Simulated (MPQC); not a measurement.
# AgCl (silver chloride) at 3 levels

Aim: a comparison of 3 runs (HF/STO-3G, HF/3-21G, UHF/3-21G) of AgCl (silver chloride). 

Program for the calculation: MPQC 2.3.1.

7 further runs of the same task are left out: 5 that didn't finish, 2 set aside as unsound or not needed.

## Step 1: The molecule

AgCl: 2 atoms, total charge 0, spin state singlet. As SMILES, `[Cl][Ag]`. The shape is that of a PBE0-D4/def2-TZVP optimisation.

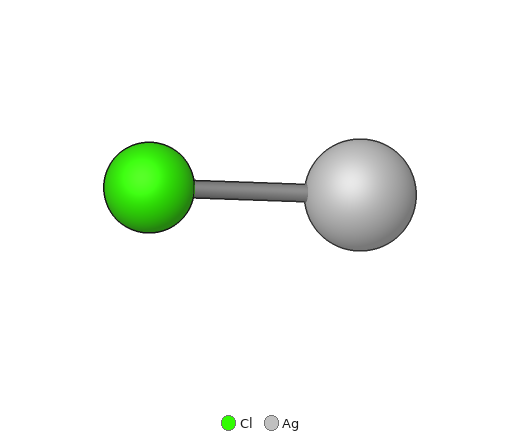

Viewed from a chosen angle; chlorine green, silver light grey.

## Step 2: Energy and gradient at HF/STO-3G (run 1)

Input file job.in:

```
% emacs should use -*- KeyVal -*- mode
molecule<Molecule>: (
    symmetry = c1
    unit = angstrom
    { atoms geometry } = {
        Cl [ 0.987600 -0.377500 0.491000 ]
        Ag [ -0.958100 0.317400 -0.487000 ]
    }
)
basis<GaussianBasisSet>: (
    name = "STO-3G"
    molecule = $:molecule
    basisdir = "."
    puream = yes
)
mpqc: (
    checkpoint = no
    savestate = no
    restart = no
    do_energy = yes
    do_gradient = yes
    optimize = no
    mole<CLHF>: (
        molecule = $:molecule
        basis = $:basis
        total_charge = 0
        memory = 1000000000
        print_evals = yes
        maxiter = 120
        value_accuracy = 1e-08
    )
)
```

The basis set STO-3G is read from a file made from the Basis Set Exchange's data (not shown).

The run is started by

```sh
mpqc -o job.out job.in
```

Standard output:

```text
MPQC: Massively Parallel Quantum Chemistry
[...]
  CLSCF::init: total charge = 0
[...]
  nbasis = 36
[...]
  iter     1 energy = -5595.3153064087 delta = 5.29830e-01
[...]
  LUMO is    33   A =   0.118443
  total scf energy = -5601.1566828606
[...]
Value of the MolecularEnergy: -5601.1566828606
  Gradient of the MolecularEnergy:
      1    0.0482833504
      2   -0.0172442310
      3    0.0242694746
      4   -0.0482833504
      5    0.0172442310
      6   -0.0242694746
  Function Parameters:
    value_accuracy    = 2.350450e-09 (1.000000e-08) (computed)
    gradient_accuracy = 2.350450e-07 (1.000000e-06) (computed)
    hessian_accuracy  = 0.000000e+00 (1.000000e-04)
[...]
      symmetry = c1
[...]
```

It took 0.7 s on 1 thread of Arm Neoverse V2, shared host.

## Step 3: Energy and forces at HF/3-21G (run 2)

Input file input.in:

```
% AgCl
molecule<Molecule>: (
   symmetry = c1
   unit = angstrom
   { atoms geometry } = {
      Cl [ 0.987600    -0.377500     0.491000 ]
      Ag [ -0.958100     0.317400    -0.487000 ]
   }
)
basis<GaussianBasisSet>: (
   name = "3-21G"
   molecule = $:molecule
   basisdir = "."
   puream = yes
)
mpqc: (
   checkpoint = no
   savestate = no
   restart = no
   do_energy = yes
   do_gradient = yes
   optimize = no
   mole<CLHF>: (
      molecule = $:molecule
      basis = $:basis
      total_charge = 0
      memory = 1000000000
      print_evals = yes
      maxiter = 120
      value_accuracy = 1e-08
   )
)
```

The basis set 3-21G is read from a file made from the Basis Set Exchange's data (not shown).

The run is started by

```sh
mpqc input.in > input.out
```

Standard output:

```text
MPQC: Massively Parallel Quantum Chemistry
[...]
  CLSCF::init: total charge = 0
[...]
  nbasis = 49
[...]
  iter     1 energy = -5623.2440494070 delta = 3.45734e-01
[...]
  LUMO is    33   A =  -0.016115
  total scf energy = -5630.8506048675
[...]
Value of the MolecularEnergy: -5630.8506048675
  Gradient of the MolecularEnergy:
      1   -0.0384935189
      2    0.0137478266
      3   -0.0193486465
      4    0.0384935189
      5   -0.0137478266
      6    0.0193486465
  Function Parameters:
    value_accuracy    = 1.466853e-09 (1.000000e-08) (computed)
    gradient_accuracy = 1.466853e-07 (1.000000e-06) (computed)
    hessian_accuracy  = 0.000000e+00 (1.000000e-04)
[...]
      symmetry = c1
[...]
```

Run time: 1.2 s. Hardware: 1 thread of Arm Neoverse V2, shared host.

## Step 4: The energy at UHF/3-21G (run 3)

Input file run.in:

```
% AgCl
molecule<Molecule>: (
    symmetry = c1
    unit = angstrom
    { atoms geometry } = {
        Cl [ 0.987600 -0.377500 0.491000 ]
        Ag [ -0.958100 0.317400 -0.487000 ]
    }
)
basis<GaussianBasisSet>: (
    name = "3-21G"
    molecule = $:molecule
    basisdir = "."
    puream = yes
)
mpqc: (
    checkpoint = no
    savestate = no
    restart = no
    do_energy = yes
    do_gradient = no
    optimize = no
    mole<UHF>: (
        molecule = $:molecule
        basis = $:basis
        total_charge = 0
        multiplicity = 1
        memory = 1000000000
        print_evals = yes
        maxiter = 60
        level_shift = 0.0
        lindep_tol = 0.0001
    )
)
```

The basis set 3-21G is read from a file made from the Basis Set Exchange's data (not shown).

The run is started by

```sh
mpqc run.in > run.out
```

Standard output:

```text
MPQC: Massively Parallel Quantum Chemistry
[...]
  USCF::init: total charge = 0
[...]
  iter     1 energy = -5623.2440370076 delta = 3.45734e-01
[...]
  <S^2>      = -0.000000
  total scf energy = -5630.8506048496
Value of the MolecularEnergy: -5630.8506048496
[...]
      symmetry = c1
[...]
      nbasis = 49
[...]
    nalpha = 32
    nbeta = 32
[...]
```

It took 0.85 s on 1 thread of Arm Neoverse V2, shared host.

## Step 5: Overview of the runs

| run | level | task | SCF convergence threshold | energy (Eh) | HOMO energy (eV) | LUMO energy (eV) | HOMO–LUMO gap (eV) | wall time |
| --- | --- | --- | --- | --- | --- | --- | --- | --- |
| 1 | HF/STO-3G | gradient | 1e-08 | -5601.156683 | -6.79 | 3.22 | 10.01 | 0.7 s |
| 2 | HF/3-21G | gradient | 1e-08 | -5630.850605 | -9.94 | -0.44 | 9.50 | 1.2 s |
| 3 | UHF/3-21G | energy | – | -5630.850605 | – | – | – | 0.85 s |

## Step 6: Summary of results

| quantity | value |
| --- | --- |
| run 3: total energy | -5630.85060 Eh |

In run 1 the basis is minimal, so the values are rough. In runs 1, 2, 3 relativity is left out where basis or elements ask for it. All runs together took 2.8 s, the longest 1.2 s.
